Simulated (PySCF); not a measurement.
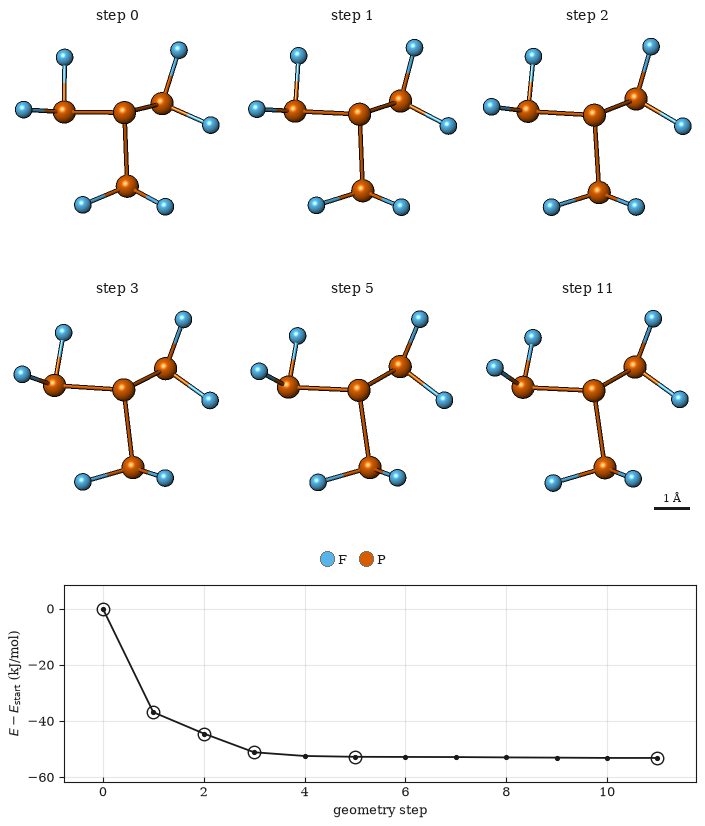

Frames of a relaxation of P4F6, marked on the history of the run. Style: ball-and-stick. Shown at a tilt.

The start comes from GFN2-xTB. Its atoms were then displaced at random by about 0.01 Å.

Method: PySCF 2.14.0, density-fitted response routines, PBE0-D3(BJ)/def2-SVP geometry optimisation, gas phase. 

**What happens along the run?**

After 11 geometry steps the energy has fallen by 53.2 kJ/mol. The atom that moves furthest after the best rigid fit is an F atom (0.53 Å). Largest moves by element: F 0.53 Å, P 0.35 Å. Near-neighbour distances that change, for instance: P–P 2.863 → 3.351 Å, P–P 2.846 → 3.323 Å, P–P 2.193 → 2.260 Å, P–P 2.214 → 2.259 Å. Bond angles that change, for instance: P–P–P 81.0° → 95.7°, P–P–P 80.0° → 94.7°, P–P–P 81.2° → 95.3°. Among other motions, groups turn about P–P by about 25°. From step 0 to 1: a P atom moves most (0.14 Å), energy −36.9 kJ/mol. From step 1 to 2: an F atom moves most (0.09 Å), energy −7.58 kJ/mol. From step 2 to 3: an F atom moves most (0.18 Å), energy −6.68 kJ/mol. From step 3 to 5: F atoms move most (0.13 Å), energy −1.62 kJ/mol. From step 5 to 11: an F atom moves most (0.10 Å), energy −0.40 kJ/mol.

```
step  E − E(0), kJ/mol
   0              0.00
   1            -36.88
   2            -44.46
   3            -51.14
   4            -52.45
   5            -52.75
   6            -52.80
   7            -52.84
   8            -52.96
   9            -53.05
  10            -53.15
  11            -53.16
```

The PBE0-D3(BJ)/def2-SVP geometry optimisation behind this (10 atoms in its input) took 3.2 min of wall time on one thread of Intel Xeon Platinum 8259CL, with a peak memory of 0.73 GiB. The host was shared with other jobs.
